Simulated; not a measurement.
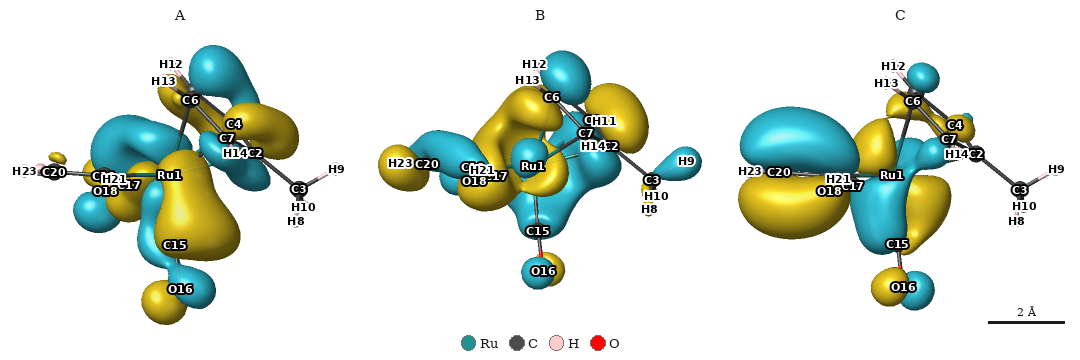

Figure 1: C10H10O2Ru. Three frontier orbitals at ±0.08 Å⁻³ᐟ² (yellow and cyan are the two phases), in no order.

Geometry: PBE-D4/def2-SVP; core potentials replace the inner electrons of Ru.

These are results of RKS PBE0-D4/def2-TZVP, not measurements.

```yaml
atoms:
  - { symbol: Ru, position_ang: [-0.1634, 0.1380, -0.5123] }
  - { symbol: C, position_ang: [0.9340, 0.6927, 1.4380] }
  - { symbol: C, position_ang: [2.2681, 1.3701, 1.5434] }
  - { symbol: C, position_ang: [-0.3492, 1.3252, 1.4477] }
  - { symbol: C, position_ang: [-1.3682, 0.2975, 1.4296] }
  - { symbol: C, position_ang: [-0.7105, -0.9690, 1.4215] }
  - { symbol: C, position_ang: [0.7050, -0.7402, 1.4028] }
  - { symbol: H, position_ang: [3.0518, 0.8145, 0.9935] }
  - { symbol: H, position_ang: [2.5848, 1.4301, 2.6062] }
  - { symbol: H, position_ang: [2.2307, 2.4013, 1.1434] }
  - { symbol: H, position_ang: [-0.5271, 2.4071, 1.4816] }
  - { symbol: H, position_ang: [-2.4524, 0.4610, 1.4419] }
  - { symbol: H, position_ang: [-1.2060, -1.9465, 1.3875] }
  - { symbol: H, position_ang: [1.4852, -1.5111, 1.4176] }
  - { symbol: C, position_ang: [1.2742, 0.2626, -1.6768] }
  - { symbol: O, position_ang: [2.2039, 0.3466, -2.3754] }
  - { symbol: C, position_ang: [-1.2212, 1.1523, -1.6483] }
  - { symbol: O, position_ang: [-1.8977, 1.8169, -2.3268] }
  - { symbol: C, position_ang: [-0.7197, -1.5969, -1.5088] }
  - { symbol: C, position_ang: [-1.7260, -1.8235, -2.3731] }
  - { symbol: H, position_ang: [-0.0815, -2.4599, -1.2281] }
  - { symbol: H, position_ang: [-2.4010, -1.0303, -2.7351] }
  - { symbol: H, position_ang: [-1.9138, -2.8385, -2.7700] }
```

Q: Order the three orbitals by energy and name them.

A: B is the HOMO−1 (−6.79 eV). Its weight (Hirshfeld) is mainly on Ru1 (about 25 %), C4 (about 10 %), C19 (about 10 %), C2 (about 10 %), C6 (about 10 %) and C17 (about 5 %). C is the HOMO (−6.41 eV). It lies mainly on C20 (about 30 %), Ru1 (about 30 %) and C19 (about 20 %). A is the LUMO (−0.90 eV). By Hirshfeld shares it lies mainly on Ru1 (about 25 %), C15 (about 15 %), C17 (about 15 %), O16 (about 10 %), O18 (about 5 %) and C5 (about 5 %).

Q: What is the HOMO–LUMO gap?

A: 5.51 eV between the orbital energies.

Timing: the PBE0-D4/def2-TZVP single point behind this (23 atoms in its input) needed 31 s of wall time on 4 threads of Arm Neoverse V2. Launch command: `dft run in.yaml --threads 4 --pin off --events-out ev --progress --plain --max-ram 6963MiB`. The host was shared, and the program was a development build.
